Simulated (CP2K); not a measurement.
# C2H4AlF (SMILES C=[CH][AlH][F]): MNDO

Aim: the energy difference between two shapes of C2H4AlF at MNDO, from 2 runs. 

Program for the calculation: CP2K 2026.2.

5 further runs of the same task are left out: 4 that didn't finish, 1 set aside as unsound or not needed.

### Step 1. The molecule

C2H4AlF: 8 atoms, total charge 0, spin state singlet. As SMILES, `C=[CH][AlH][F]`. The shape is that of a PBE0-D4/def2-TZVP optimisation. This is one conformer, not always the lowest.

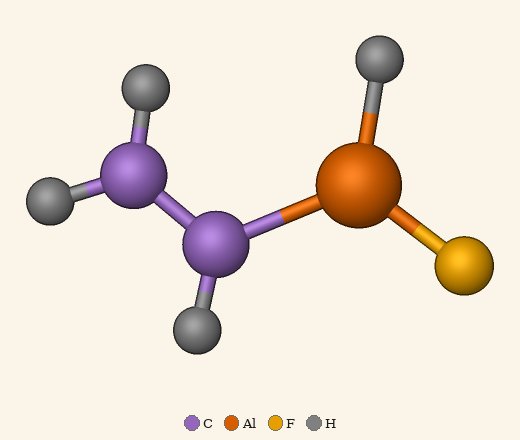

The structure, seen from a chosen angle (carbon purple, aluminium orange, fluorine amber, hydrogen grey).

### Step 2. The energy at MNDO

molecule.xyz reads:

```xyz
8

C      0.611900     1.238300    -0.082900
C     -0.207300     0.389100     0.543300
Al    -0.435800    -1.365900    -0.215900
F     -1.430800    -2.467800     0.507700
H      1.139800     0.961500    -0.994300
H      0.802500     2.249300     0.272800
H     -0.698800     0.740100     1.449200
H      0.310600    -1.801800    -1.535700
```

gas.inp reads:

```
&FORCE_EVAL
    METHOD Quickstep
    &DFT
        &QS
            METHOD MNDO
            EPS_DEFAULT 1.0E-10
            &SE
                &COULOMB
                    CUTOFF [angstrom] 50
                    RC_RANGE [angstrom] 0
                &END COULOMB
                &EXCHANGE
                    CUTOFF [angstrom] 50
                    RC_RANGE [angstrom] 0
                &END EXCHANGE
            &END SE
        &END QS
        &POISSON
            PERIODIC NONE
            POISSON_SOLVER ANALYTIC
        &END POISSON
        &SCF
            SCF_GUESS ATOMIC
            EPS_SCF 1.0E-06
            MAX_SCF 100
            &DIAGONALIZATION
                ALGORITHM STANDARD
            &END DIAGONALIZATION
            &MIXING
                METHOD DIRECT_P_MIXING
                ALPHA 0.4
            &END MIXING
        &END SCF
        &PRINT
            &MOMENTS
                PERIODIC F
                REFERENCE COM
                MAX_MOMENT 1
            &END MOMENTS
            &MO ON
                ENERGIES T
                OCCUPATION_NUMBERS T
                NDIGITS 6
                &EACH
                    QS_SCF 0
                &END EACH
                ADD_LAST NUMERIC
            &END MO
            &HIRSHFELD OFF
            &END HIRSHFELD
        &END PRINT
    &END DFT
    &SUBSYS
        &CELL
            ABC 10.6 12.7 11
            PERIODIC NONE
        &END CELL
        &TOPOLOGY
            COORD_FILE_NAME molecule.xyz
            COORD_FILE_FORMAT XYZ
            &CENTER_COORDINATES
            &END CENTER_COORDINATES
        &END TOPOLOGY
    &END SUBSYS
&END FORCE_EVAL

&GLOBAL
    PROJECT gas
    RUN_TYPE ENERGY
    PRINT_LEVEL MEDIUM
&END GLOBAL
```

Started as:

```console
$ OMP_NUM_THREADS=1 cp2k.psmp -i gas.inp > gas.out 2>&1
```

Standard output:

```text
CP2K| version string:                                       CP2K version 2026.2
[...]
 GLOBAL| Method name                                                        CP2K
[...]
 GLOBAL| Run type                                                         ENERGY
[...]
                             - Atoms:                                          8
[...]
                             - Spherical basis functions:                     20
[...]
 Number of electrons:                                                         22
[...]
     1 P_Mix/Diag. 0.40E+00    0.0     0.74624063       -25.6560405413 -2.57E+01
[...]
    16 DIIS/Diag.  0.67E-07    0.0     0.00000016       -30.9081889554 -1.63E-12
  *** SCF run converged in    16 steps ***
  Core-core repulsion energy [eV]:                           1051.67384270976572
  Core Hamiltonian energy [eV]:                             -1374.31636144245817
  Two-electron integral energy [eV]:                        -1036.82415048985058
  Electronic energy [eV]:                                   -1892.72843668738346
  Total energy [eV]:                                         -841.05459397761774
  Atomic reference energy [eV]:                               837.91873713003088
  Heat of formation [kcal/mol]:                               -72.31458255723636
[...]
 SE_DIPOLE| Moment [Debye]         -0.81701824      -1.20414093       0.40938565
 SE_DIPOLE| Derivative [a.u.]       0.00000000       0.00000000       0.00000000
 ENERGY| Total FORCE_EVAL ( QS ) energy [hartree]            -30.908188955446107
[...]
```

It took 1.2 s on 1 thread of AMD EPYC 7R43 (Zen 3), shared host; peak memory 0.18 GiB.

### Step 3. The distorted shape at the same level

molecule.xyz reads:

```xyz
8

C      0.609652     1.201071    -0.008949
C     -0.224065     0.346227     0.522192
Al    -0.466055    -1.346426    -0.181087
F     -1.431160    -2.466624     0.489840
H      1.110720     1.016856    -0.933107
H      0.787802     2.323003     0.314283
H     -0.641870     0.755156     1.459824
H      0.321102    -1.876828    -1.478889
```

qs.inp reads:

```
&FORCE_EVAL
  METHOD QS
  &DFT
    CHARGE 0
    MULTIPLICITY 1
    &QS
      METHOD MNDO
      EPS_DEFAULT 1.0E-10
      &SE
        &COULOMB
          CUTOFF [angstrom] 50
          RC_RANGE [angstrom] 0
        &END COULOMB
        &EXCHANGE
          CUTOFF [angstrom] 50
          RC_RANGE [angstrom] 0
        &END EXCHANGE
      &END SE
    &END QS
    &POISSON
      PERIODIC NONE
      POISSON_SOLVER ANALYTIC
    &END POISSON
    &SCF
      SCF_GUESS ATOMIC
      EPS_SCF 1.0E-06
      MAX_SCF 100
      &DIAGONALIZATION
        ALGORITHM STANDARD
      &END DIAGONALIZATION
      &MIXING
        METHOD DIRECT_P_MIXING
        ALPHA 0.4
      &END MIXING
    &END SCF
    ! extra output
    &PRINT
      &MOMENTS
        PERIODIC F
        REFERENCE COM
        MAX_MOMENT 1
      &END MOMENTS
      &MO ON
        ENERGIES T
        OCCUPATION_NUMBERS T
        NDIGITS 6
        &EACH
          QS_SCF 0
        &END EACH
        ADD_LAST NUMERIC
      &END MO
      &HIRSHFELD OFF
      &END HIRSHFELD
    &END PRINT
  &END DFT
  ! structure
  &SUBSYS
    &CELL
      ABC [angstrom] 10.5 12.8 10.9
      PERIODIC NONE
    &END CELL
    &TOPOLOGY
      COORD_FILE_NAME molecule.xyz
      COORD_FILE_FORMAT XYZ
      &CENTER_COORDINATES
      &END CENTER_COORDINATES
    &END TOPOLOGY
  &END SUBSYS
&END FORCE_EVAL

&GLOBAL
  PROJECT_NAME qs
  RUN_TYPE ENERGY
  PRINT_LEVEL MEDIUM
&END GLOBAL
```

Started as:

```console
$ OMP_NUM_THREADS=1 cp2k.psmp -i qs.inp -o qs.out
```

Standard output:

```text
CP2K| version string:                                       CP2K version 2026.2
[...]
 GLOBAL| Method name                                                        CP2K
[...]
 GLOBAL| Run type                                                         ENERGY
[...]
                             - Atoms:                                          8
[...]
                             - Spherical basis functions:                     20
[...]
 Number of electrons:                                                         22
[...]
     1 P_Mix/Diag. 0.40E+00    0.0     0.75452509       -25.6319870316 -2.56E+01
[...]
    16 DIIS/Diag.  0.74E-07    0.0     0.00000016       -30.9018128164 -1.65E-12
  *** SCF run converged in    16 steps ***
  Core-core repulsion energy [eV]:                           1059.46405661290100
  Core Hamiltonian energy [eV]:                             -1373.89197433152299
  Two-electron integral energy [eV]:                        -1052.90634538596737
  Electronic energy [eV]:                                   -1900.34514702450656
  Total energy [eV]:                                         -840.88109041160578
  Atomic reference energy [eV]:                               837.91873713003088
  Heat of formation [kcal/mol]:                               -68.31349495720491
[...]
 SE_DIPOLE| Moment [Debye]         -0.63506021      -1.49235498       0.22228783
 SE_DIPOLE| Derivative [a.u.]       0.00000000       0.00000000       0.00000000
 ENERGY| Total FORCE_EVAL ( QS ) energy [hartree]            -30.901812816440216
[...]
```

Wall time 1.3 s (1 thread of AMD EPYC 7R43 (Zen 3), shared host); peak memory 0.18 GiB.

### Step 4. Results

At MNDO:

| quantity | value |
| --- | --- |
| first shape: total energy | -30.90819 Eh |
| first shape: dipole moment | 1.51 D |
| first shape: HOMO energy | -10.25 eV |
| first shape: heat of formation | -72.3 kcal/mol |
| distorted shape: total energy | -30.90181 Eh |
| distorted shape: dipole moment | 1.64 D |
| distorted shape: HOMO energy | -10.52 eV |
| distorted shape: heat of formation | -68.3 kcal/mol |
| energy change with the atoms displaced | 0.174 eV |

With the atoms displaced the energy rises by 0.17 eV (4.0 kcal/mol). The first shape isn't relaxed at this level, so the change isn't measured from a minimum.
